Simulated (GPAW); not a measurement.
# Polarising puckered GeS monolayer with a field along the normal

The dipole of the cell at several fields, atoms fixed. What does the strongest field give, and what length does the slope stand for?

Set-up. GPAW 26.7.0, plane waves (400 eV), PAW setups, PBE, 6×8 mesh, a dipole layer in the vacuum; geometry relaxed without an applied field with GPAW. The cell's area is 16.22 Å², and e/ε0 = 180.95 V Å.

The runs, one held back:

| field (V/Å) | dipole (e Å) |
| --- | --- |
| −0.2 | −0.0871 |
| −0.1 | −0.0435 |
| −0.05 | −0.0218 |
| 0.05 | 0.0218 |
| 0.1 | 0.0435 |
| 0.2 | 0.0871 |
| 0.3 | ? |

Q: What is the dipole at 0.3 V/Å?

**Working.** A line through the 6 points has the slope α = 0.435 e Å per V/Å and the intercept p₀ = 0.0000 e Å (r.m.s. residual 3.1e−05). At 0.3 V/Å it gives p = 0.0000 + 0.435 × 0.3 = 0.1306 e Å; the run gives 0.1306 e Å, so the response stays linear to 0.0 % of the induced part. Dividing by ε0 and the area: α/(ε0 A) = 0.435 × 180.95 / 16.22 = 4.86 Å, against 2.56 Å between the outer nuclei. For a gapped layer this length is t(1 − 1/ε), so it fixes ε only once a thickness t is chosen.

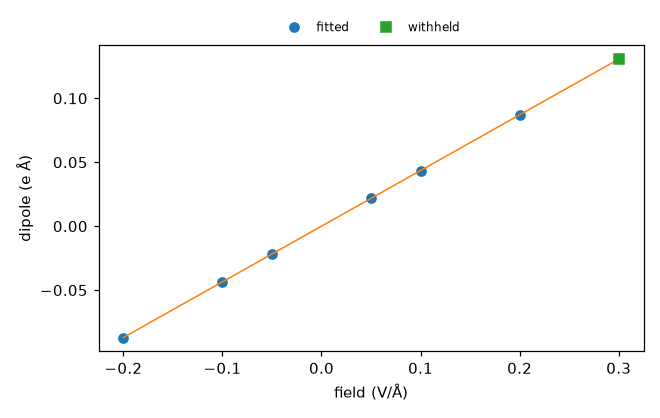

The line and the withheld run.

Caveats: This is the electronic response alone; ions that move would add to it in polar layers. No run was spin-polarised, so magnetic states weren't tested.

Measured cost of this study's runs, whether or not they are used above (GPAW, PBE, GeS, 4 atoms, k-mesh 6×8), all on 1 thread of Arm Neoverse V2, shared host:

| run | cutoff | runs | wall time |
| --- | --- | --- | --- |
| relaxation | 600 eV | 1 | 5.8 min |
| whole script | 400 eV | 8 | 29 to 37 s each |
